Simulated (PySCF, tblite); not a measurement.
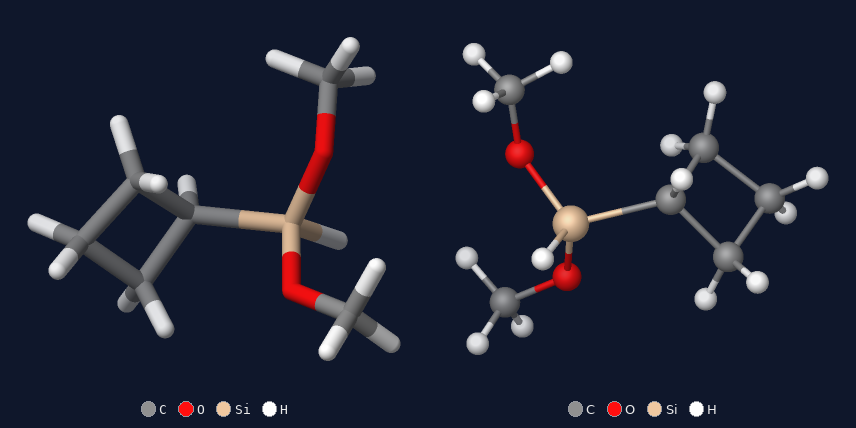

Both panels show the same species.

The geometry was computed by an optimisation with GFN2-xTB. A GFN2-xTB frequency run at this geometry shows a minimum.

Identify the structure.

The molecule is C6H14O2Si. As SMILES it reads `CO[SiH](OC)C1CCC1`. Independent rings (smallest set): 1 of 4 members. Among its groups: Si–H bond, Si–O bond. The point group is C1. Coordination, clear cases only: 2 C tetrahedral; 2 O bent; 1 Si tetrahedral.

More results for the same structure follow; atom numbers are the same in all pictures, views and colours differ.

Shape

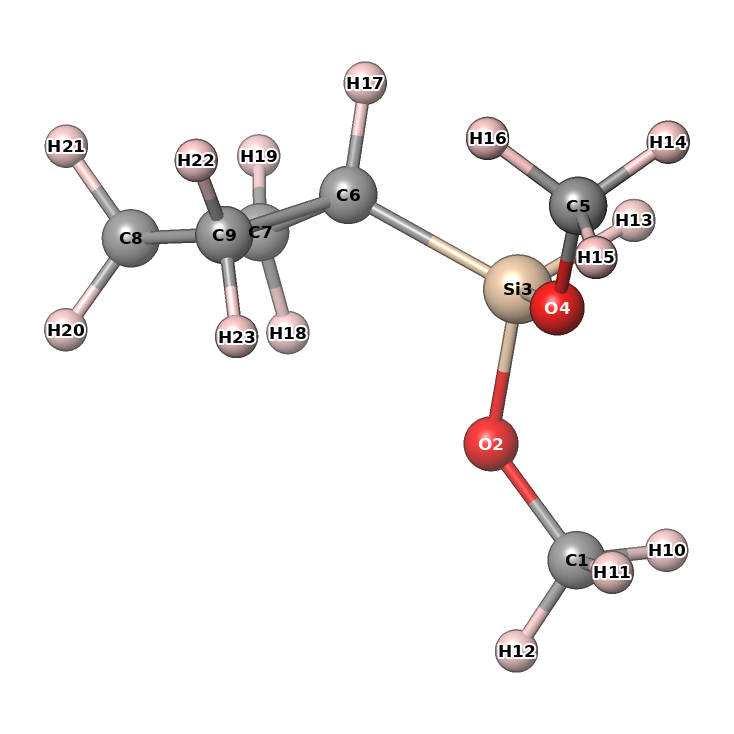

Si3 lies behind O4. The molecule seen a little off the O4–Si3 bond, O4 in front. Depth is shown by fading: the farther an atom, the more it takes the colour of the background. A GFN2-xTB frequency run at this geometry shows a minimum.

What is the torsion angle C5–O4–Si3–O2? The sign is positive where the front bond must turn clockwise to cover the back bond.

Answer. −174°, antiperiplanar (anti).

Electronic properties

A GFN2-xTB frequency run at this geometry shows a minimum. Level of theory: PBE0/pcSseg-1, gas phase (PySCF 2.14.0).

What is the dipole moment?

Answer. 1.14 D.

What is the HOMO–LUMO gap?

Answer. 8.44 eV.

Give the HOMO energy (Kohn–Sham orbital) at this level.

Answer. −7.31 eV.

Ring current

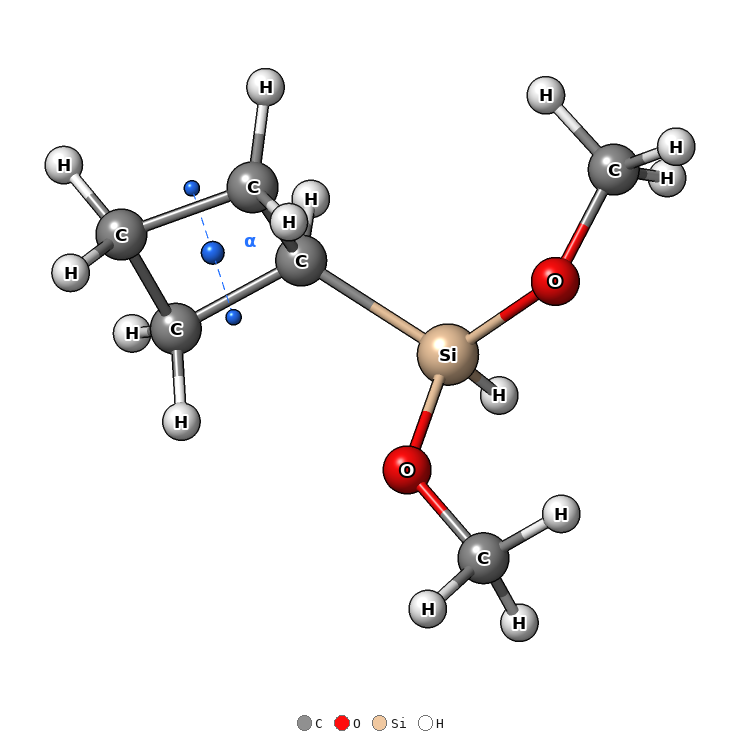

The small points mark where nucleus-independent chemical shifts (NICS) were computed: at the centre of each lettered ring and 1 Å above and below it. A GFN2-xTB frequency run at this geometry shows a minimum. Properties computed with GIAO PBE0/pcSseg-1 NMR shielding, non-relativistic, gas phase (PySCF 2.14.0).

Give NICS(0), NICS(1) and the out-of-plane component NICS(1)zz for each ring (means of the two sides).

```json
{"ring": "α", "members": "C4", "NICS(0)": "1.0", "NICS(1)": "0.2", "NICS(1)zz": "5.2"}
```

Values in ppm.

Quadrupole coupling

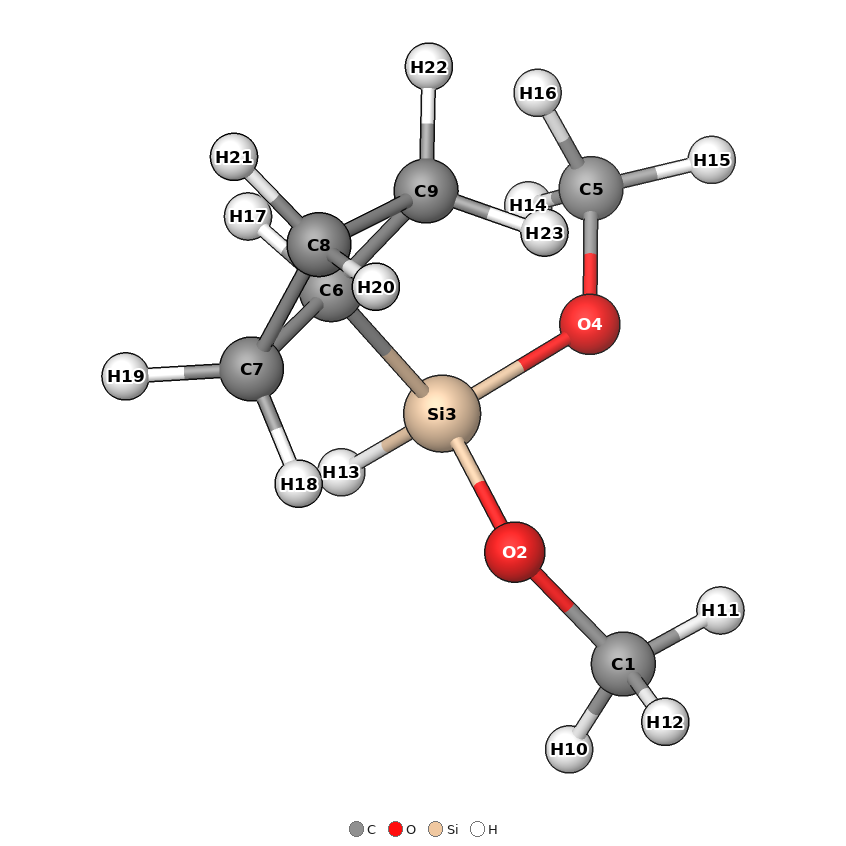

A GFN2-xTB frequency run at this geometry shows a minimum. Electric field gradients from the ground-state density, PBE0/pcSseg-1 (PySCF 2.14.0), non-relativistic apart from any core potentials.

Give the largest field-gradient component, the quadrupole coupling constant and the asymmetry for 17O at O2 (Q = −25.6 mb), 17O at O4 (Q = −25.6 mb), 2H at H10 (Q = 2.86 mb), 2H at H11 (Q = 2.86 mb), 2H at H12 (Q = 2.86 mb), 2H at H13 (Q = 2.86 mb).

```json
{"atom": "O2", "V_zz (a.u.)": "1.734", "e²qQ/h (MHz)": "−10.43", "η": "0.33"}
{"atom": "O4", "V_zz (a.u.)": "1.756", "e²qQ/h (MHz)": "−10.56", "η": "0.38"}
{"atom": "H10", "V_zz (a.u.)": "0.298", "e²qQ/h (MHz)": "0.200", "η": "0.08"}
{"atom": "H11", "V_zz (a.u.)": "0.298", "e²qQ/h (MHz)": "0.200", "η": "0.07"}
{"atom": "H12", "V_zz (a.u.)": "0.302", "e²qQ/h (MHz)": "0.203", "η": "0.07"}
{"atom": "H13", "V_zz (a.u.)": "0.155", "e²qQ/h (MHz)": "0.104", "η": "0.02"}
```

The geometry is semi-empirical. Around Si such bond lengths and angles can be off by a tenth of an ångström or more and by several degrees, and values that hang on the shape move with them.

Wall time with 23 atoms in the input: PBE0/pcSseg-1 NMR shielding in PySCF, 57 s, on one thread of Arm Neoverse V1. The hosts were shared, so the times are rough.
